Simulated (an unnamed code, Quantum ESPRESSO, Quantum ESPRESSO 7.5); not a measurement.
# 1T-PtSeTe, 1 layer: simulated STM images

What would a tunnelling microscope show on 1T-PtSeTe, 1 layer at either bias?

Main program and level: Quantum ESPRESSO 7.5; plane-wave DFT, PBEsol, GBRV ultrasoft pseudopotentials (geometry and cross-check by the unnamed code with PAW datasets; geometry under PBE).

## (1) Starting point

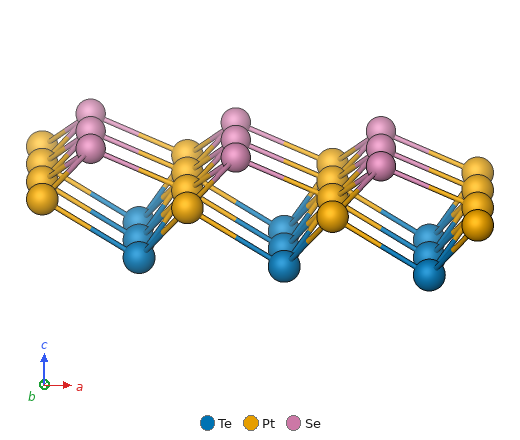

The starting structure, seen nearly edge on (tellurium blue, platinum orange, selenium pink). 3×3×1 cells are drawn. Some periodic images of atoms are drawn too.

The cell holds 3 atoms: 1 Te, 1 Pt and 1 Se. Its edges and angles: a = 3.885 Å, b = 3.885 Å, c = 18.332 Å, α = 90.0°, β = 90.0°, γ = 120.0°. It derives from PtSeTe. Vacuum lies along c.

As a file:

```cif
data_structure
_symmetry_space_group_name_H-M 'P 1'
_symmetry_Int_Tables_number 1
_cell_length_a 3.8850
_cell_length_b 3.8850
_cell_length_c 18.3323
_cell_angle_alpha 90.000
_cell_angle_beta 90.000
_cell_angle_gamma 120.000
_cell_volume 239.62
loop_
_atom_site_label
_atom_site_type_symbol
_atom_site_fract_x
_atom_site_fract_y
_atom_site_fract_z
_atom_site_occupancy
Te1 Te 0.66667 0.33333 0.43639 1
Pt2 Pt 0.00000 0.00000 0.51067 1
Se3 Se 0.33333 0.66667 0.56361 1
```

This sheet is a model structure: its symmetry is held, and its stability is not tested here.

## (2) Relaxation with the unnamed code

The geometry comes first, from a plane-wave PAW code, so that the later runs on this slab share one structure.

Contents of input.yaml:

```yaml
crystal:
  lattice:
    - [3.885, 0.0, 0.0]
    - [-1.9425, 3.3645086937, 0.0]
    - [0.0, 0.0, 18.3323254811]
  atoms:
    - { symbol: Te, position: [0.6666666667, 0.3333333333, 0.4363876262] }
    - { symbol: Pt, position: [0.0, 0.0, 0.5106677394] }
    - { symbol: Se, position: [0.3333333333, 0.6666666667, 0.5636123738] }
kpoints:
  mp_grid: { grid: [12, 12, 1] }
hamiltonian:
  xc: pbe
scf:
  occupations: { method: fermi_dirac, width: 0.05 }
  convergence: { dr2_threshold: 1.0e-08 }
relax:
  f_tol: 0.02
output:
  write_potential: true
  write_density: true
  volumetric_format: npy
```

The run is started by

```sh
$ dft run input.yaml --threads 4 --pin off --max-ram 8192MiB --backend cpu --events-out ev --progress --plain --runs-dir out
```

Numbers of over 12 decimals in the logs are rounded to 6 here.

Log:

```text
Engine: dft, aarch64-unknown-linux-gnu
Pseudopotentials: kind: paw
Pseudopotential: Te, paw, valence charge 16, recommended cutoff 420 eV (normal), Te.paw
Pseudopotential: Pt, paw, valence charge 18, recommended cutoff 420 eV (normal), Pt.paw
Pseudopotential: Se, paw, valence charge 16, recommended cutoff 420 eV (normal), Se.paw
Functional definition: PBE
  parameter kappa = 0.804
  parameter beta = 0.066725
  exchange = pbe_x(kappa = kappa, mu = beta*pi^2/3)
  correlation = pbe_c(beta = beta)
Crystal: 3 atoms, lattice volume = 239.624 Å³
Basis set: ecut = 420 eV, 4765 PW (Γ), exchange–correlation on 54×54×250 points (8 copies of the dense FFT grid, shifted against one another)
Bands: 30, of which v1, the nominal top of the filled ones, is band 25 counted from 1 (24 counted from 0)
Symmetry: 6 space group operations
Space group: P3m1 (ITA 156), of the structure as read, at distance tolerance 6.2e-5 Å
k-points: 19 of 144 (time reversal used)
Non-local potential: Te, projectors of the file, l = 0: 2, l = 1: 2, l = 2: 2, l = 3: 2
Non-local potential: Pt, projectors of the file, l = 0: 3, l = 1: 2, l = 2: 2, l = 3: 1
Non-local potential: Se, projectors of the file, l = 0: 2, l = 1: 2, l = 2: 3, l = 3: 1
PAW form: soft (Blöchl's): semilocal exchange-correlation on the pseudo side does not see the compensation charge
PAW one-centre angular grid: Te, 590 points (default); XC on 64 Gauss nodes
PAW one-centre angular grid: Pt, 590 points (default); XC on 64 Gauss nodes
PAW one-centre angular grid: Se, 590 points (default); XC on 64 Gauss nodes
Initial density: superposition of atomic densities (neutral atoms: chi_scale 0, normalization atom), corrected by the library's trained network
Initial wavefunctions: pseudopotential atomic-orbital guess
Functional: x = pbe(κ = 0.804, μ = 0.219515), c = pbe(β = 0.066725)
SCF iter   1: F=—  HF=-24972.588715 eV  |F-HF|=—  |Δ(HF+E_count)|=         —  Δρ=2.19e-3  dr2=4.78e-2  ethr=1.77e-3  ⟨swp⟩=8.7  Hψ=2800  notcnv=0
preconditioner: auto → Resta (q_TF=auto, 2.101 Å⁻¹)  ε∞=2.5  [insulator: Δε(μ)=0.654 eV  Ē_g=9.290 eV  σ=0.050 eV  W_gap=1.00  n_scr=42 (ndim 8)  ℏωp=11.3 eV  f_vac=0.684  D(μ)=0.01/eV (n_scr^D=0)  ε∞_Penn≈2.5  vacuum switching on, ρ_ref=6.3e-3 e/Å³]
SCF iter   2: F=—  HF=-24972.582156 eV  |F-HF|=—  |Δ(HF+E_count)|=   6.56e-3  Δρ=1.51e-3  dr2=2.38e-2  ethr=9.56e-5  ⟨swp⟩=3.2  Hψ=1029  notcnv=0  defer=2
SCF iter   3: F=—  HF=-24972.579523 eV  |F-HF|=—  |Δ(HF+E_count)|=   2.63e-3  Δρ=7.13e-4  dr2=2.67e-3  ethr=4.75e-5  ⟨swp⟩=2.1  Hψ=750  notcnv=0  defer=2
SCF iter   4: F=—  HF=-24972.579341 eV  |F-HF|=—  |Δ(HF+E_count)|=   1.82e-4  Δρ=2.41e-4  dr2=1.48e-4  ethr=5.34e-6  ⟨swp⟩=2.8  Hψ=889  notcnv=0  defer=2
SCF iter   5: F=—  HF=-24972.579367 eV  |F-HF|=—  |Δ(HF+E_count)|=   2.60e-5  Δρ=1.18e-4  dr2=4.85e-5  ethr=2.97e-7  ⟨swp⟩=2.2  Hψ=835  notcnv=0  defer=2
SCF iter   6: F=—  HF=-24972.579376 eV  |F-HF|=—  |Δ(HF+E_count)|=   9.13e-6  Δρ=3.67e-5  dr2=3.93e-6  ethr=9.69e-8  ⟨swp⟩=2.0  Hψ=744  notcnv=0  defer=2
SCF iter   7: F=—  HF=-24972.579357 eV  |F-HF|=—  |Δ(HF+E_count)|=   1.91e-5  Δρ=1.37e-5  dr2=5.47e-7  ethr=7.86e-9  ⟨swp⟩=2.0  Hψ=782  notcnv=0  defer=2
SCF iter   8: F=—  HF=-24972.579358 eV  |F-HF|=—  |Δ(HF+E_count)|=   3.74e-7  Δρ=3.11e-6  dr2=3.14e-8  ethr=1.09e-9  ⟨swp⟩=2.0  Hψ=765  notcnv=0  defer=2
SCF iter   9: F=-24972.579358 eV  HF=-24972.579358 eV  |F-HF|=2.87e-9  |Δ(HF+E_count)|=   3.15e-8  Δρ=7.67e-7  dr2=2.08e-9  ethr=2.00e-11  ⟨swp⟩=9.9  Hψ=3746  notcnv=0
SCF 1 converged in 9 iterations: F = -24972.579358 eV  dr2 = 2.08e-9
  greatest PAW one-centre occupation: 1.000 electrons in one spin orbital (limit 2), on the Pt atom at site 1 (counted from 0), in its partial waves of l = 0
relax step   1: F+E_penalty+E_count = -24972.57935773 eV  Δ(F+E_penalty+E_count) = +0.000e0 eV  max|allowed force component| = 3.179e0 eV/Å  Δτ_max = 0.0000 Å  (9 SCF iters, accepted)
Initial density: handed on by an earlier stage of this run
Initial wavefunctions: those handed on with the density
iter 1 solved again at ethr=1.24e-4 eV; its pass at ethr=3.10e-3 eV (dr2=6.21e-2 eV) is discarded
SCF iter   1: F=—  HF=-24973.110528 eV  |F-HF|=—  |Δ(HF+E_count)|=         —  Δρ=8.49e-3  dr2=6.27e-2  ethr=1.24e-4  ⟨swp⟩=1.8  Hψ=2738  notcnv=0  defer=2
preconditioner: auto → Resta (q_TF=auto, 2.101 Å⁻¹)  ε∞=2.6  [insulator: Δε(μ)=1.066 eV  Ē_g=8.801 eV  σ=0.050 eV  W_gap=1.00  n_scr=42 (ndim 8)  ℏωp=11.3 eV  f_vac=0.668  D(μ)=0.00/eV (n_scr^D=0)  ε∞_Penn≈2.6  vacuum switching on, ρ_ref=5.6e-3 e/Å³]
SCF iter   2: F=—  HF=-24973.101057 eV  |F-HF|=—  |Δ(HF+E_count)|=   9.47e-3  Δρ=4.16e-3  dr2=1.88e-2  ethr=1.24e-4  ⟨swp⟩=2.3  Hψ=831  notcnv=0  defer=2
SCF iter   3: F=—  HF=-24973.103006 eV  |F-HF|=—  |Δ(HF+E_count)|=   1.95e-3  Δρ=2.10e-3  dr2=3.32e-2  ethr=3.76e-5  ⟨swp⟩=2.4  Hψ=836  notcnv=0  defer=2
SCF iter   4: F=—  HF=-24973.100125 eV  |F-HF|=—  |Δ(HF+E_count)|=   2.88e-3  Δρ=5.37e-4  dr2=6.24e-4  ethr=3.76e-5  ⟨swp⟩=2.1  Hψ=700  notcnv=0  defer=2
SCF iter   5: F=—  HF=-24973.100185 eV  |F-HF|=—  |Δ(HF+E_count)|=   6.02e-5  Δρ=1.81e-4  dr2=1.26e-4  ethr=1.25e-6  ⟨swp⟩=2.0  Hψ=783  notcnv=0  defer=2
SCF iter   6: F=—  HF=-24973.100175 eV  |F-HF|=—  |Δ(HF+E_count)|=   9.38e-6  Δρ=8.51e-5  dr2=2.77e-5  ethr=2.51e-7  ⟨swp⟩=2.0  Hψ=729  notcnv=0  defer=2
SCF iter   7: F=—  HF=-24973.100181 eV  |F-HF|=—  |Δ(HF+E_count)|=   5.79e-6  Δρ=2.77e-5  dr2=1.84e-6  ethr=5.53e-8  ⟨swp⟩=2.0  Hψ=743  notcnv=0  defer=2
SCF iter   8: F=—  HF=-24973.100153 eV  |F-HF|=—  |Δ(HF+E_count)|=   2.78e-5  Δρ=8.20e-6  dr2=1.95e-7  ethr=3.68e-9  ⟨swp⟩=2.0  Hψ=776  notcnv=0  defer=3
SCF iter   9: F=-24973.100153 eV  HF=-24973.100153 eV  |F-HF|=2.94e-9  |Δ(HF+E_count)|=   2.07e-7  Δρ=1.25e-6  dr2=5.75e-9  ethr=2.00e-11  ⟨swp⟩=8.1  Hψ=4036  notcnv=0
SCF 2 converged in 9 iterations: F = -24973.100153 eV  dr2 = 5.75e-9
relax step   2: F+E_penalty+E_count = -24973.10015350 eV  Δ(F+E_penalty+E_count) = -5.208e-1 eV  max|allowed force component| = 4.029e-1 eV/Å  Δτ_max = 0.1991 Å  (9 SCF iters, accepted)
SCF iter   1: F=—  HF=-24973.102925 eV  |F-HF|=—  |Δ(HF+E_count)|=         —  Δρ=1.45e-3  dr2=2.78e-3  ethr=8.20e-5  ⟨swp⟩=4.9  Hψ=1685  notcnv=0  defer=3
preconditioner: auto → Resta (q_TF=auto, 2.101 Å⁻¹)  ε∞=2.7  [insulator: Δε(μ)=0.949 eV  Ē_g=8.644 eV  σ=0.050 eV  W_gap=1.00  n_scr=42 (ndim 8)  ℏωp=11.3 eV  f_vac=0.664  D(μ)=0.00/eV (n_scr^D=0)  ε∞_Penn≈2.7  vacuum switching on, ρ_ref=5.4e-3 e/Å³]
SCF iter   2: F=—  HF=-24973.102548 eV  |F-HF|=—  |Δ(HF+E_count)|=   3.77e-4  Δρ=7.61e-4  dr2=7.50e-4  ethr=5.57e-6  ⟨swp⟩=2.5  Hψ=1045  notcnv=0  defer=3
SCF iter   3: F=—  HF=-24973.102682 eV  |F-HF|=—  |Δ(HF+E_count)|=   1.34e-4  Δρ=4.33e-4  dr2=1.35e-3  ethr=1.50e-6  ⟨swp⟩=2.3  Hψ=814  notcnv=0  defer=3
SCF iter   4: F=—  HF=-24973.102524 eV  |F-HF|=—  |Δ(HF+E_count)|=   1.58e-4  Δρ=1.20e-4  dr2=1.56e-4  ethr=1.50e-6  ⟨swp⟩=2.0  Hψ=699  notcnv=0  defer=3
SCF iter   5: F=—  HF=-24973.102514 eV  |F-HF|=—  |Δ(HF+E_count)|=   1.01e-5  Δρ=6.09e-5  dr2=1.58e-5  ethr=3.12e-7  ⟨swp⟩=1.5  Hψ=585  notcnv=0  defer=3
SCF iter   6: F=—  HF=-24973.102527 eV  |F-HF|=—  |Δ(HF+E_count)|=   1.29e-5  Δρ=1.94e-5  dr2=1.22e-6  ethr=3.15e-8  ⟨swp⟩=2.0  Hψ=752  notcnv=0  defer=3
SCF iter   7: F=—  HF=-24973.102495 eV  |F-HF|=—  |Δ(HF+E_count)|=   3.15e-5  Δρ=8.64e-6  dr2=2.33e-7  ethr=2.44e-9  ⟨swp⟩=2.1  Hψ=747  notcnv=0  defer=3
SCF iter   8: F=—  HF=-24973.102496 eV  |F-HF|=—  |Δ(HF+E_count)|=   1.78e-7  Δρ=2.08e-6  dr2=1.27e-8  ethr=4.66e-10  ⟨swp⟩=2.0  Hψ=758  notcnv=0  defer=3
SCF iter   9: F=-24973.102496 eV  HF=-24973.102496 eV  |F-HF|=1.15e-9  |Δ(HF+E_count)|=   1.58e-8  Δρ=4.84e-7  dr2=4.73e-10  ethr=2.00e-11  ⟨swp⟩=9.0  Hψ=3496  notcnv=0
SCF 3 converged in 9 iterations: F = -24973.102496 eV  dr2 = 4.73e-10
relax step   3: F+E_penalty+E_count = -24973.10249560 eV  Δ(F+E_penalty+E_count) = -2.342e-3 eV  max|allowed force component| = 3.512e-1 eV/Å  Δτ_max = 0.0458 Å  (9 SCF iters, accepted)
SCF iter   1: F=—  HF=-24973.109815 eV  |F-HF|=—  |Δ(HF+E_count)|=         —  Δρ=1.41e-3  dr2=1.62e-3  ethr=1.44e-5  ⟨swp⟩=4.4  Hψ=1595  notcnv=0  defer=3
preconditioner: auto → Resta (q_TF=auto, 2.101 Å⁻¹)  ε∞=2.7  [insulator: Δε(μ)=1.047 eV  Ē_g=8.699 eV  σ=0.050 eV  W_gap=1.00  n_scr=42 (ndim 8)  ℏωp=11.3 eV  f_vac=0.667  D(μ)=0.00/eV (n_scr^D=0)  ε∞_Penn≈2.7  vacuum switching on, ρ_ref=5.5e-3 e/Å³]
SCF iter   2: F=—  HF=-24973.109718 eV  |F-HF|=—  |Δ(HF+E_count)|=   9.76e-5  Δρ=7.60e-4  dr2=7.08e-4  ethr=3.25e-6  ⟨swp⟩=2.4  Hψ=923  notcnv=0  defer=3
SCF iter   3: F=—  HF=-24973.109761 eV  |F-HF|=—  |Δ(HF+E_count)|=   4.37e-5  Δρ=4.12e-4  dr2=8.95e-4  ethr=1.42e-6  ⟨swp⟩=2.0  Hψ=707  notcnv=0  defer=3
SCF iter   4: F=—  HF=-24973.109695 eV  |F-HF|=—  |Δ(HF+E_count)|=   6.63e-5  Δρ=1.21e-4  dr2=1.05e-4  ethr=1.42e-6  ⟨swp⟩=1.8  Hψ=608  notcnv=0  defer=3
SCF iter   5: F=—  HF=-24973.109683 eV  |F-HF|=—  |Δ(HF+E_count)|=   1.16e-5  Δρ=3.72e-5  dr2=2.58e-6  ethr=2.10e-7  ⟨swp⟩=1.8  Hψ=610  notcnv=0  defer=3
SCF iter   6: F=—  HF=-24973.109642 eV  |F-HF|=—  |Δ(HF+E_count)|=   4.14e-5  Δρ=1.35e-5  dr2=3.61e-7  ethr=5.17e-9  ⟨swp⟩=2.1  Hψ=767  notcnv=0  defer=3
SCF iter   7: F=—  HF=-24973.109642 eV  |F-HF|=—  |Δ(HF+E_count)|=   2.18e-7  Δρ=3.48e-6  dr2=4.76e-8  ethr=7.22e-10  ⟨swp⟩=2.0  Hψ=773  notcnv=0  defer=3
SCF iter   8: F=-24973.109642 eV  HF=-24973.109642 eV  |F-HF|=2.35e-9  |Δ(HF+E_count)|=   1.65e-8  Δρ=9.83e-7  dr2=2.61e-9  ethr=2.00e-11  ⟨swp⟩=9.1  Hψ=3623  notcnv=0
SCF 4 converged in 8 iterations: F = -24973.109642 eV  dr2 = 2.61e-9
relax step   4: F+E_penalty+E_count = -24973.10964224 eV  Δ(F+E_penalty+E_count) = -7.147e-3 eV  max|allowed force component| = 1.348e-2 eV/Å  Δτ_max = 0.0260 Å  (8 SCF iters, accepted)
NSCF: frozen V_eff on 19 k-points
the band table was solved once a step of the walk had ended and its energy, with any forces and stress, was formed, with the checks that follow a solve (3081 applications of the Hamiltonian). They found nothing against the state; the energy, forces and stress were not computed again (output.eigenvalues in the input reference)
SCF converged after 8 iterations
Free energy (F): -24973.109642 eV
Harris-Foulkes:  -24973.109642 eV  (|F-HF|=2.35e-9)
Internal energy: -24973.109636 eV  (E = F + TS)
E sigma→0 (E₀):  -24973.109639 eV
Entropy (-TS):   -0.000006 eV (-0.002 meV/atom)
Fermi energy:    0.308528 eV
--- Per-component energies (eV) ---
  E_band       = -1467.538558
  E_kinetic    = 935.483187
  E_local      = -37366.997021  (includes V_loc(G=0)·N_el)
  E_nonlocal   = -706.162275
  E_hartree    = 18313.012687
  E_xc         = -489.740092
  E_vxc        = -504.389283  (∫ρ·V_xc dr)
  E_paw        = -16028.601143  (= ΣΔE_a)
  E_vpaw       = -451.504648  (= ΣTr[D̂ρ^β])
  E_aug_tail   = -0.000586  (compensation charges beyond the density's cutoff)
  E_ewald      = 10369.895606
  E_smearing   = -0.000006  (= −TS)
  E_closure    = -0.000000  (closes the sum)
  Σ components = -24973.109642   (vs F -24973.109642, Δ=0.00e0)
--- Forces (eV/Å), atoms counted from 1 ---
  atom   1  Te     0.00000000     0.00000000    -0.00179124
  atom   2  Pt    -0.00000000    -0.00000000    -0.01169192
  atom   3  Se    -0.00000000    -0.00000000     0.01347263
  max |Σ_I F_I| component: 1.05e-5 eV/Å
--- Band table (eV; the first three rows and the last of 19) ---
  k-point 0: bands = [... 21 lower, -1.8399, -0.7422, -0.1934, -0.1934, 2.4926, 2.4926, 3.7053, 4.7249, ... 1 higher]
  k-point 1: bands = [... 21 lower, -1.9887, -0.6772, -0.3269, -0.2248, 1.9737, 2.3748, 3.9510, 4.8805, ... 1 higher]
  k-point 2: bands = [... 21 lower, -2.3582, -0.7409, -0.3788, -0.3478, 1.1223, 2.1698, 4.4280, 5.0954, ... 1 higher]
  k-point 18: bands = [... 21 lower, -3.0535, -2.4097, -1.5898, -1.4218, 0.8527, 1.5748, 4.8466, 6.6469, ... 1 higher]
--- Relaxed structure (4 steps of the walk, 4 accepted, 0 SCFs on fresh bases) ---
  F+E_penalty+E_count = -24973.10964224 eV   max|allowed force component| = 1.348e-2 eV/Å
  atoms:
    - { symbol: Te, position: [0.666667, 0.333333, 0.428730] }
    - { symbol: Pt, position: [-1.7141735493588908e-18, 0, 0.505760] }
    - { symbol: Se, position: [0.333333, 0.666667, 0.576178] }
```

Elapsed: 10 s, on 4 threads of Arm Neoverse V2, shared host; peak memory 0.58 GiB; 38 s of CPU time.

The steps of the relaxation:

```csv
step,energy less that of the first step (eV),largest force component (eV/Å)
1,0.0000,3.1791
2,-0.5208,0.4029
3,-0.5231,0.3512
4,-0.5303,0.0135
```

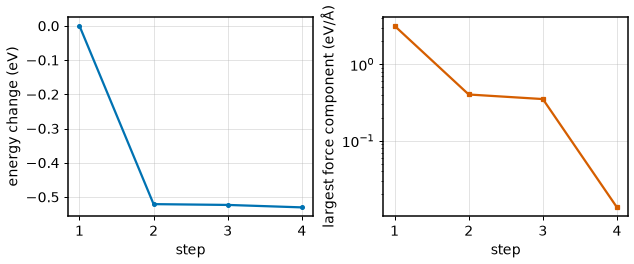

Energy and largest force along the relaxation.

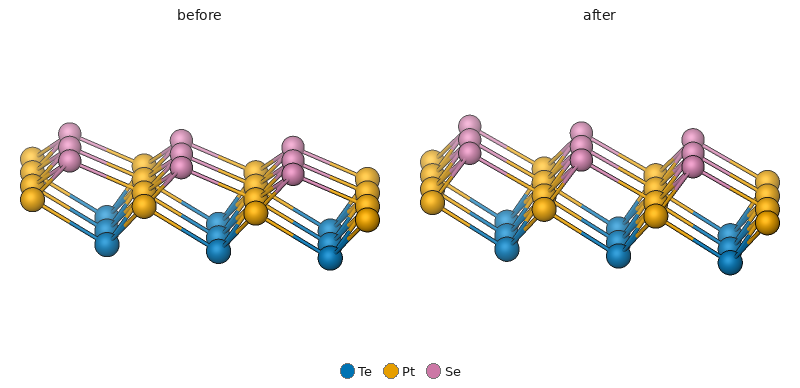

The structure before and after the relaxation, drawn at the same scale.

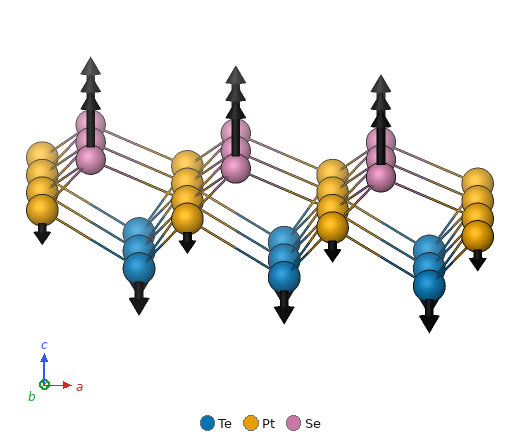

Displacements in the relaxation, exaggerated; the longest in the cell stands for 0.23 Å. 3×3×1 cells are drawn. Some periodic images of atoms are drawn too.

The atoms that moved most (Å):

| atom | dx | dy | dz | length |
| --- | --- | --- | --- | --- |
| Se3 | 0.000 | 0.000 | 0.230 | 0.230 |
| Te1 | 0.000 | 0.000 | -0.140 | 0.140 |
| Pt2 | 0.000 | 0.000 | -0.090 | 0.090 |

Final coordinates:

```
Te Pt Se
1.0
     3.88500    0.00000    0.00000
    -1.94250    3.36451    0.00000
     0.00000    0.00000   18.33233
Te Pt Se
1 1 1
Direct
  0.66667 0.33333 0.42873
  0.00000 0.00000 0.50576
  0.33333 0.66667 0.57618
```

The relaxation lowers the energy by 177 meV an atom.

This step gave:

- free energy: -24973.1096 eV
- Fermi energy: 0.3085 eV
- gap by band count: 1.046 eV
- symmetry operations: 6

(Continued in part 2 of 4.)

[Logs are printed without paths, hosts, clocks, repeated set-up lines and the standing remarks that a program may print on its own settings, such as how far it seeks lower states.]

[Hosts, paths, dates, database ids (printed as entryN), source tags and the programs' standing remarks are cut or masked in the printed files.]

[Maps of the electrostatic potential energy from the unnamed code leave out the sawtooth potential of an applied field or a dipole correction, so their vacuum need not be flat; planar profiles and work functions include it.]
